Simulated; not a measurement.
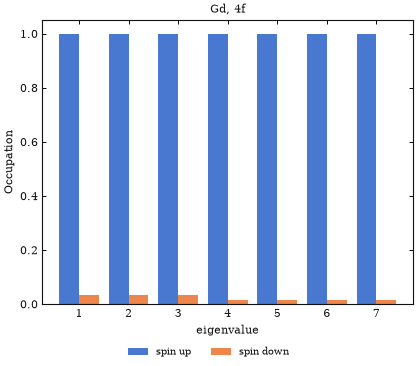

Eigenvalues of the local occupation matrix of the f shell (Löwdin-orthogonalised atomic projectors). System: GdAg, space group Pm-3m (No. 221), 2 atoms in the cell. DFT PBEsol, scalar-relativistic, plane waves, PAW, spin-polarised, 6×6×6 k mesh, 420 eV cutoff, Gaussian smearing of 0.1 eV.

Counting eigenvalues over 0.6 as filled, Gd has 7 filled f states (f⁷), 7 up and 0 down; the eigenvalues sum to 7.2. The small eigenvalues come from mixing with neighbours' orbitals.

The run may have settled in a state above the lowest, so this need not be the ground state. The k mesh is coarse for this system. Spin-orbit coupling is left out, which matters for Gd. Open shells can settle in several states, and this one need not be the lowest.

Time and hardware: the PBEsol single point behind this (2 atoms in its input) took 1.6 s of wall time on 8 threads of Arm Neoverse V1, with a peak memory of 0.39 GiB. The host was shared, and the program was a development build.
